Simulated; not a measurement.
# Geometry relaxation of CH6AlFS (part 3 of 3)

The same run, continued: CH6AlFS; RKS PBE0-D4/def2-TZVP. The geometry is a transition state displaced along its imaginary mode. The reaction was set up to form Al1–H6 and S2–H5 and to break Al1–S2 and H5–H6 (atoms counted from 1 in the order of the input); sticks are drawn by distance alone.

Geometry of the input (Å):
```
Al 0.0352  -0.1921  0.6031
S  1.7782  1.0692  -0.6841
C  -1.5538  -0.3775  -0.5096
F  0.0384  0.6414  2.0638
H  1.8629  -0.0698  -0.2832
H  1.1634  -1.2815  0.5123
H  2.2976  1.5710  0.4561
H  -2.1313  0.5339  -0.6434
H  -1.2960  -0.7774  -1.4943
H  -2.1947  -1.1173  -0.0207
```

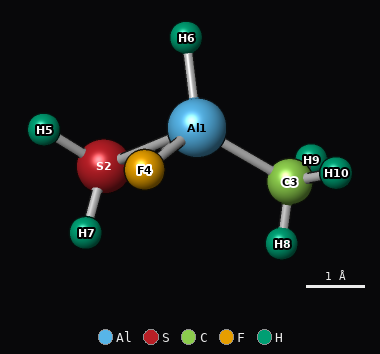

The geometry at step 37 of the log (ball-and-stick view, seen at a tilt; atoms are numbered from 1 in the order of the input).

Trajectory as extended XYZ, continued
```
10
Properties=species:S:1:pos:R:3:forces:R:3 step=28 energy=-21277.96586
Al    0.0299   -0.4559    0.6327   -0.0169  -0.0401  -0.0454
S     1.6929    0.9751   -0.7530    0.1327  -0.0163   0.1403
C    -1.5852   -0.3617   -0.4528   -0.0110  -0.0754   0.0819
F     0.1390    0.5872    1.9372    0.0177   0.0226   0.0629
H     2.7730    0.2651   -0.3667   -0.1038   0.0880  -0.0398
H     0.9033   -1.7832    0.7372    0.0155   0.0323   0.0070
H     1.8136    1.8422    0.2751   -0.0262  -0.0948  -0.1038
H    -1.9474    0.6589   -0.5857   -0.0128   0.0826  -0.0378
H    -1.4211   -0.8000   -1.4411   -0.0214   0.0010  -0.0436
H    -2.3979   -0.9277    0.0171    0.0262   0.0001  -0.0216
10
Properties=species:S:1:pos:R:3:forces:R:3 step=29 energy=-21277.96765
Al    0.0312   -0.4646    0.6321    0.0225  -0.0433  -0.0269
S     1.6994    0.9509   -0.7619    0.1249   0.0137   0.1533
C    -1.5856   -0.3566   -0.4514   -0.0065  -0.0296   0.0341
F     0.1500    0.5746    1.9407    0.0055   0.0176   0.0254
H     2.7974    0.2866   -0.3438   -0.1340   0.0804  -0.0338
H     0.9110   -1.7871    0.7378   -0.0088   0.0128   0.0020
H     1.7668    1.8369    0.2554   -0.0039  -0.0886  -0.1151
H    -1.9372    0.6694   -0.5856   -0.0012   0.0261  -0.0156
H    -1.4302   -0.7952   -1.4419   -0.0092   0.0061  -0.0147
H    -2.4027   -0.9150    0.0187    0.0107   0.0048  -0.0086
10
Properties=species:S:1:pos:R:3:forces:R:3 step=30 energy=-21277.96943
Al    0.0339   -0.4767    0.6363   -0.0108   0.0264  -0.0030
S     1.6966    0.9333   -0.7681    0.0588   0.0055   0.0777
C    -1.5804   -0.3528   -0.4491   -0.0172  -0.0193   0.0209
F     0.1525    0.5502    1.9556    0.0088   0.0054  -0.0056
H     2.7930    0.2994   -0.3121   -0.0542   0.0307  -0.0158
H     0.9104   -1.7965    0.7334    0.0228  -0.0373  -0.0001
H     1.7480    1.8583    0.2103   -0.0134  -0.0354  -0.0498
H    -1.9211    0.6775   -0.5823    0.0007   0.0167  -0.0086
H    -1.4283   -0.7893   -1.4412   -0.0052   0.0029  -0.0099
H    -2.4048   -0.9034    0.0171    0.0097   0.0044  -0.0057
10
Properties=species:S:1:pos:R:3:forces:R:3 step=31 energy=-21277.97079
Al    0.0428   -0.5059    0.6314    0.0070   0.1061  -0.0141
S     1.7040    0.8955   -0.7776    0.1494   0.0466   0.1878
C    -1.5758   -0.3447   -0.4445   -0.0329  -0.0059   0.0071
F     0.1956    0.5221    1.9477   -0.0173  -0.0245   0.0015
H     2.7955    0.3330   -0.2160   -0.1345   0.0825  -0.0672
H     0.9118   -1.8300    0.7135    0.0147  -0.0582   0.0012
H     1.6704    1.8911    0.1367   -0.0089  -0.1396  -0.1265
H    -1.8886    0.6956   -0.5792    0.0110  -0.0188   0.0084
H    -1.4421   -0.7855   -1.4378    0.0015   0.0022   0.0086
H    -2.4136   -0.8711    0.0258    0.0100   0.0096  -0.0070
10
Properties=species:S:1:pos:R:3:forces:R:3 step=32 energy=-21277.97261
Al    0.0519   -0.5107    0.6255   -0.0331   0.0406   0.0172
S     1.7219    0.8712   -0.7898    0.1124   0.0622   0.2373
C    -1.5722   -0.3383   -0.4405   -0.0193   0.0114  -0.0051
F     0.2003    0.4973    1.9577    0.0121  -0.0074  -0.0341
H     2.8048    0.3606   -0.1648   -0.1387   0.0778  -0.0763
H     0.9047   -1.8462    0.7004    0.0284  -0.0459  -0.0036
H     1.6246    1.8974    0.0862    0.0150  -0.1398  -0.1360
H    -1.8754    0.7047   -0.5740    0.0002  -0.0070   0.0001
H    -1.4468   -0.7803   -1.4342   -0.0025   0.0006   0.0001
H    -2.4137   -0.8557    0.0335    0.0255   0.0076   0.0005
10
Properties=species:S:1:pos:R:3:forces:R:3 step=33 energy=-21277.97789
Al    0.0613   -0.5348    0.6191    0.0034  -0.0007  -0.0163
S     1.7448    0.8193   -0.7802   -0.0162  -0.0247  -0.0463
C    -1.5667   -0.3231   -0.4365    0.0097  -0.0047   0.0065
F     0.2385    0.4570    1.9579   -0.0031   0.0023   0.0119
H     2.8007    0.4222   -0.0508    0.0028   0.0252   0.0263
H     0.8970   -1.8872    0.6699   -0.0114  -0.0062  -0.0010
H     1.5486    1.9172   -0.0296    0.0148   0.0077   0.0141
H    -1.8547    0.7240   -0.5683    0.0038   0.0052   0.0090
H    -1.4599   -0.7687   -1.4306   -0.0038  -0.0051   0.0007
H    -2.4097   -0.8260    0.0492   -0.0001   0.0010  -0.0049
10
Properties=species:S:1:pos:R:3:forces:R:3 step=34 energy=-21277.97853
Al    0.0591   -0.5491    0.6132    0.1675  -0.0187   0.0748
S     1.7597    0.8005   -0.7840   -0.0420  -0.0295  -0.0409
C    -1.5593   -0.3184   -0.4327   -0.1079   0.0279  -0.0634
F     0.2579    0.4295    1.9591   -0.0176   0.0048  -0.0017
H     2.7899    0.4680    0.0080    0.0542  -0.0285   0.0369
H     0.8803   -1.9103    0.6556   -0.0033  -0.0085  -0.0068
H     1.5170    1.9225   -0.0869   -0.0280   0.0482   0.0090
H    -1.8310    0.7325   -0.5666   -0.0091   0.0114  -0.0012
H    -1.4658   -0.7701   -1.4251   -0.0020  -0.0037  -0.0045
H    -2.4078   -0.8049    0.0595   -0.0119  -0.0033  -0.0024
10
Properties=species:S:1:pos:R:3:forces:R:3 step=35 energy=-21277.96587 accepted=F
Al    0.0785   -0.5773    0.6040    0.1200  -0.0771   0.0819
S     1.7976    0.7371   -0.7872    0.2332   0.4346   0.6819
C    -1.5459   -0.2978   -0.4255   -0.0868   0.0318  -0.0623
F     0.2973    0.3629    1.9743   -0.0018   0.0114  -0.0305
H     2.7692    0.5588    0.1601   -0.4266   0.0976  -0.4201
H     0.8571   -1.9679    0.6240   -0.0048   0.0434  -0.0143
H     1.4183    1.9412   -0.2550    0.1794  -0.5474  -0.2375
H    -1.7983    0.7594   -0.5500   -0.0022   0.0000  -0.0018
H    -1.4763   -0.7476   -1.4212   -0.0030   0.0075   0.0071
H    -2.3977   -0.7689    0.0765   -0.0073  -0.0017  -0.0044
10
Properties=species:S:1:pos:R:3:forces:R:3 step=36 energy=-21277.97991
Al    0.0791   -0.5661    0.6090   -0.0937   0.0650   0.0149
S     1.7759    0.7685   -0.7789    0.0080  -0.0016   0.0010
C    -1.5568   -0.3083   -0.4247   -0.0355  -0.0349  -0.0271
F     0.2557    0.4163    1.9552    0.0469  -0.0270   0.0215
H     2.7847    0.5025    0.0684    0.0033   0.0030  -0.0005
H     0.8869   -1.9345    0.6366    0.0115  -0.0043   0.0103
H     1.4803    1.9236   -0.1566   -0.0106  -0.0030  -0.0072
H    -1.8252    0.7456   -0.5498    0.0323  -0.0176   0.0076
H    -1.4690   -0.7540   -1.4205   -0.0156   0.0104  -0.0241
H    -2.4115   -0.7937    0.0613    0.0534   0.0101   0.0037
10
Properties=species:S:1:pos:R:3:forces:R:3 step=37 energy=-21277.98150
Al    0.0768   -0.5737    0.6149   -0.0188   0.0281   0.0020
S     1.7778    0.7520   -0.7775    0.0274   0.0355   0.0483
C    -1.5519   -0.3035   -0.4273   -0.0202  -0.0187  -0.0126
F     0.2706    0.3979    1.9668    0.0134  -0.0208   0.0012
H     2.7882    0.5335    0.0846   -0.0483   0.0055  -0.0275
H     0.8802   -1.9455    0.6378   -0.0045  -0.0061   0.0116
H     1.4462    1.9151   -0.1857    0.0112  -0.0315  -0.0281
H    -1.8082    0.7534   -0.5503    0.0140  -0.0100   0.0040
H    -1.4705   -0.7486   -1.4242   -0.0004   0.0104  -0.0011
H    -2.4092   -0.7806    0.0610    0.0263   0.0077   0.0023
10
Properties=species:S:1:pos:R:3:forces:R:3 step=38 energy=-21277.98035 accepted=F
Al    0.0836   -0.5876    0.6187   -0.0146  -0.0097   0.0159
S     1.7780    0.7396   -0.7838    0.0839   0.0599   0.1762
C    -1.5374   -0.2965   -0.4294   -0.0005   0.0144   0.0109
F     0.3007    0.3556    1.9880   -0.0111  -0.0053  -0.0507
H     2.7487    0.5703    0.1386   -0.0899   0.0426  -0.1084
H     0.8536   -1.9799    0.6475    0.0217   0.0279  -0.0230
H     1.4134    1.9338   -0.2701    0.0278  -0.1363  -0.0421
H    -1.7793    0.7648   -0.5397   -0.0130  -0.0004  -0.0034
H    -1.4666   -0.7322   -1.4316    0.0168   0.0069   0.0283
H    -2.3949   -0.7678    0.0618   -0.0210   0.0002  -0.0037
10
Properties=species:S:1:pos:R:3:forces:R:3 step=39 energy=-21277.98244
Al    0.0785   -0.5805    0.6160    0.0073   0.0060   0.0142
S     1.7811    0.7422   -0.7785    0.0179   0.0184   0.0403
C    -1.5466   -0.2997   -0.4278   -0.0074   0.0016  -0.0039
F     0.2860    0.3787    1.9749   -0.0032  -0.0098  -0.0154
H     2.7727    0.5556    0.1115   -0.0278   0.0064  -0.0203
H     0.8698   -1.9597    0.6411    0.0003   0.0017  -0.0032
H     1.4272    1.9177   -0.2264    0.0066  -0.0277  -0.0187
H    -1.7960    0.7593   -0.5440    0.0003  -0.0030   0.0011
H    -1.4686   -0.7390   -1.4275    0.0033   0.0046   0.0063
H    -2.4040   -0.7747    0.0608    0.0027   0.0017  -0.0004
10
Properties=species:S:1:pos:R:3:forces:R:3 step=40 energy=-21277.98277
Al    0.0818   -0.5896    0.6167    0.0031   0.0091   0.0107
S     1.7885    0.7250   -0.7768    0.0309   0.0522   0.0773
C    -1.5423   -0.2941   -0.4257    0.0050   0.0032   0.0041
F     0.2971    0.3619    1.9797   -0.0059  -0.0077  -0.0159
H     2.7584    0.5815    0.1466   -0.0503   0.0137  -0.0464
H     0.8664   -1.9729    0.6372   -0.0014   0.0026  -0.0060
H     1.4043    1.9156   -0.2755    0.0219  -0.0704  -0.0290
H    -1.7865    0.7671   -0.5334   -0.0006  -0.0032   0.0021
H    -1.4663   -0.7257   -1.4288    0.0015   0.0012   0.0055
H    -2.4013   -0.7687    0.0601   -0.0042  -0.0009  -0.0023
10
Properties=species:S:1:pos:R:3:forces:R:3 step=41 energy=-21277.98302
Al    0.0829   -0.5910    0.6164   -0.0014   0.0016   0.0146
S     1.7939    0.7184   -0.7760    0.0173   0.0407   0.0598
C    -1.5417   -0.2925   -0.4242    0.0056   0.0050  -0.0005
F     0.2971    0.3571    1.9818   -0.0007  -0.0042  -0.0161
H     2.7551    0.5912    0.1577   -0.0353   0.0080  -0.0335
H     0.8657   -1.9752    0.6341   -0.0001   0.0009  -0.0049
H     1.3994    1.9121   -0.2925    0.0167  -0.0497  -0.0225
H    -1.7861    0.7691   -0.5277   -0.0012  -0.0017   0.0012
H    -1.4654   -0.7201   -1.4289   -0.0001   0.0007   0.0026
H    -2.4009   -0.7691    0.0594   -0.0008  -0.0013  -0.0007
10
Properties=species:S:1:pos:R:3:forces:R:3 step=42 energy=-21277.98319
Al    0.0826   -0.6016    0.6183    0.0148   0.0289   0.0000
S     1.8013    0.7012   -0.7678    0.0180   0.0225   0.0032
C    -1.5397   -0.2885   -0.4205   -0.0062  -0.0057  -0.0018
F     0.3059    0.3470    1.9812   -0.0062  -0.0103   0.0107
H     2.7428    0.6192    0.1887   -0.0115  -0.0046  -0.0089
H     0.8632   -1.9868    0.6269   -0.0055  -0.0040   0.0027
H     1.3895    1.9087   -0.3403   -0.0040  -0.0246  -0.0060
H    -1.7817    0.7746   -0.5128    0.0024  -0.0010   0.0030
H    -1.4629   -0.7054   -1.4297   -0.0018  -0.0005  -0.0002
H    -2.4010   -0.7685    0.0560    0.0001  -0.0007  -0.0027
10
Properties=species:S:1:pos:R:3:forces:R:3 step=43 energy=-21277.98337
Al    0.0861   -0.6008    0.6181    0.0013   0.0042  -0.0077
S     1.8073    0.6954   -0.7713    0.0004   0.0050   0.0096
C    -1.5366   -0.2854   -0.4195   -0.0073  -0.0024  -0.0021
F     0.3084    0.3430    1.9842    0.0033  -0.0017   0.0035
H     2.7320    0.6246    0.2020    0.0014   0.0036  -0.0054
H     0.8626   -1.9884    0.6251   -0.0025  -0.0026   0.0047
H     1.3769    1.9002   -0.3564    0.0024  -0.0057  -0.0026
H    -1.7800    0.7778   -0.5065    0.0007  -0.0006   0.0012
H    -1.4597   -0.6975   -1.4306   -0.0003   0.0003   0.0002
H    -2.3971   -0.7689    0.0550    0.0005  -0.0001  -0.0015
10
Properties=species:S:1:pos:R:3:forces:R:3 step=44 energy=-21277.98341
Al    0.0855   -0.6010    0.6185    0.0038  -0.0048   0.0037
S     1.8079    0.6948   -0.7702   -0.0008   0.0031   0.0035
C    -1.5368   -0.2854   -0.4198   -0.0017   0.0036  -0.0052
F     0.3073    0.3408    1.9861    0.0019   0.0012  -0.0006
H     2.7383    0.6300    0.1979   -0.0029  -0.0006  -0.0016
H     0.8588   -1.9904    0.6277   -0.0007  -0.0008   0.0011
H     1.3761    1.8994   -0.3569    0.0011  -0.0009  -0.0016
H    -1.7804    0.7778   -0.5058   -0.0013  -0.0001   0.0000
H    -1.4594   -0.6964   -1.4313   -0.0004   0.0004   0.0003
H    -2.3974   -0.7696    0.0539    0.0011  -0.0010   0.0003
10
Properties=species:S:1:pos:R:3:forces:R:3 step=45 energy=-21277.98342
Al    0.0859   -0.6019    0.6187    0.0014  -0.0026   0.0021
S     1.8082    0.6938   -0.7700    0.0007   0.0016   0.0027
C    -1.5363   -0.2850   -0.4196   -0.0016   0.0028  -0.0037
F     0.3087    0.3398    1.9862    0.0016   0.0010   0.0004
H     2.7364    0.6320    0.2005   -0.0019   0.0001  -0.0018
H     0.8579   -1.9920    0.6281    0.0000   0.0000   0.0005
H     1.3750    1.8994   -0.3612    0.0002  -0.0019  -0.0006
H    -1.7801    0.7783   -0.5042   -0.0008  -0.0003   0.0001
H    -1.4588   -0.6946   -1.4317   -0.0002   0.0003   0.0003
H    -2.3968   -0.7700    0.0533    0.0007  -0.0010   0.0001
10
Properties=species:S:1:pos:R:3:forces:R:3 step=46 energy=-21277.98343
Al    0.0863   -0.6030    0.6191    0.0006  -0.0014  -0.0008
S     1.8089    0.6919   -0.7698    0.0003  -0.0010  -0.0007
C    -1.5355   -0.2841   -0.4195   -0.0009   0.0017  -0.0013
F     0.3109    0.3389    1.9862    0.0005   0.0010   0.0016
H     2.7343    0.6353    0.2035   -0.0001   0.0006  -0.0002
H     0.8566   -1.9941    0.6289   -0.0002   0.0006   0.0002
H     1.3717    1.8978   -0.3663   -0.0001  -0.0003   0.0007
H    -1.7797    0.7793   -0.5018   -0.0003  -0.0006   0.0002
H    -1.4576   -0.6915   -1.4324    0.0002   0.0002   0.0005
H    -2.3960   -0.7705    0.0521    0.0000  -0.0008  -0.0003
```

Results in brief

- outcome: converged
- total energy: −21277.9835 eV
- mean-field energy: −21277.8267 eV
- dispersion energy: −0.1568 eV
- SCF solution under orbital rotations: stable
- largest force (length of the vector) at the end: 0.002 eV/Å
- dipole moment: 3.35 D
- wall time: 90 s (CPU time 5.6 min)
- peak memory: 0.41 GiB
